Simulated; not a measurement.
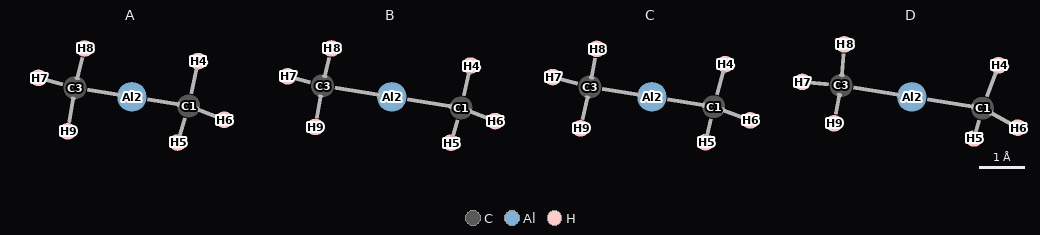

4 geometries from one relaxation of C₂H₆Al (charge +1), in shuffled order. A ball-and-stick model, seen at a tilt.

Theory: RKS PBE-D4/def2-SVP. Settings: force threshold 0.03 eV/Å; at most 250 steps.

**Order the frames from highest to lowest energy.**

A, C, B, D. They are steps 0, 1, 2, 5, at +107.2 kcal/mol, +31.7 kcal/mol, +3.71 kcal/mol relative to the last. The largest moves after the best rigid fit, 0.48 Å, are those of H4, H5, H6, H7, H8 and H9. Largest moves by element: H 0.48 Å, C 0.38 Å. Al stays in place. Among the contacts that change: Al2–C3 1.542 → 1.918 Å, C1–H4 1.150 → 1.111 Å. Bond angles that change, for instance: Al2–C1–H4 105.5° → 110.4°, H4–C1–H5 113.1° → 108.6°. The energy falls by 107.2 kcal/mol in 5 geometry steps. The largest force component goes from 9.5 to 0.0023 eV/Å. Cost: 2.6 s on 2 threads of AMD EPYC 9R45 96-Core, on a shared host.
